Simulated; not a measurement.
## Ligand exchange: C2H7FSi + Y(CH3)2(OH) → C2H8OSi + Y(CH3)2F

Species: C2H7FSi `CC[SiH2]F`, singlet; Y(CH3)2(OH), singlet; C2H8OSi `CC[SiH2]O`, singlet; Y(CH3)2F, singlet. The partners trade F for OH: Si–F and Y–OH bonds give way to Si–OH and Y–F.

Shapes, held fixed at every level: PBE0-D4/def2-TZVP. Flexible molecules stand in one conformer, not always the lowest. Programs: an electronic-structure code. Electronic energies: no zero-point or thermal term.

| level | kind | ΔE (kJ/mol) | less CCSD(T)/def2-TZVPP |
| --- | --- | --- | --- |
| HF/def2-TZVPP | Hartree–Fock | -4.8 | +0.1 |
| B3LYP-D4/def2-TZVPP | global hybrid | -12.6 | -7.7 |
| BHLYP-D4/def2-TZVPP | global hybrid | -9.4 | -4.5 |
| r2SCAN0-D4/def2-TZVPP | global hybrid | -12.3 | -7.4 |
| wB97M-V/def2-TZVPP | range-separated hybrid | -10.4 | -5.5 |
| MP2/def2-SVP | perturbation theory | -8.1 | -3.2 |
| CCSD/def2-TZVPP | coupled cluster or CI | -4.3 | +0.6 |
| CCSD(T)/def2-TZVPP | coupled cluster or CI | -4.9 | 0.0 |

The highest level, CCSD(T)/def2-TZVPP, gives ΔE = -4.9 kJ/mol; the levels span -12.6 to -4.3. The column of differences is taken from that level and isn't an error. No measured value is set beside it here. For atoms past krypton def2 sets carry core potentials with scalar relativity. Outer-core shells of Y are correlated in most correlated rows, in sets that cover them unevenly.

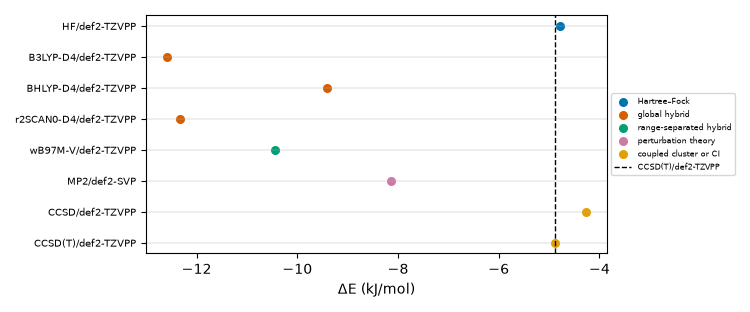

The values of the table, level by level.

Run times: 26 timed runs behind this (inputs of 10 to 12 atoms) needed 1.3 s to 2.8 min of wall time each (median 4.5 s), on 2 to 4 threads of various AMD EPYC, Arm Neoverse and Intel Xeon processors, plus one NVIDIA H100 GPU for 2 of the runs. The hosts and some GPUs were shared, and the program was a development build.
